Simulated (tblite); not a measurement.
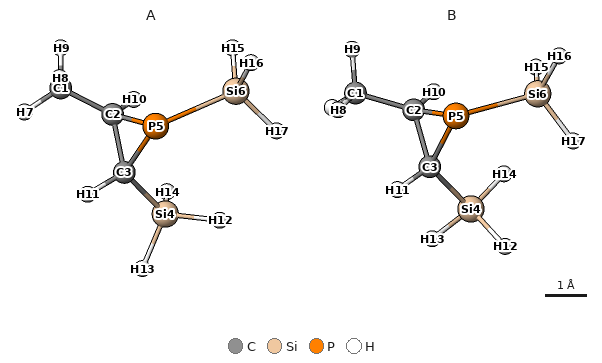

Two geometries of C$_{3}$H$_{11}$PSi$_{2}$, drawn at one scale. One is the start of a relaxation, the other its converged end. A ball-and-stick model, seen at a tilt.

The calculation used GFN2-xTB geometry optimisation, gas phase (tblite 0.8.0). 

Q: Which of the two is the end point?

A: Structure B is the relaxed one. The energy falls by 0.693 eV in 145 geometry steps. The largest move after the best rigid fit is that of H14, 1.21 Å. Largest moves by element: H 1.21 Å, P 0.33 Å, Si 0.32 Å, C 0.27 Å. Near-neighbour distances that change, for instance: P5–Si6 2.183 → 2.240 Å, C2–H10 1.131 → 1.087 Å, C3–Si4 1.843 → 1.887 Å, C1–H8 1.118 → 1.089 Å. Bond angles that change, for instance: C3–P5–Si6 123.9° → 104.8°, C2–P5–Si6 111.4° → 101.8°, P5–C3–H11 115.8° → 108.9°. Among other motions, torsion angles change about C3–Si4 by about 50°, C1–C2 by about 35°. The run took 3.8 s on 1 thread of Intel(R) Xeon(R) Processor @ 2.50GHz, with other jobs on the host.
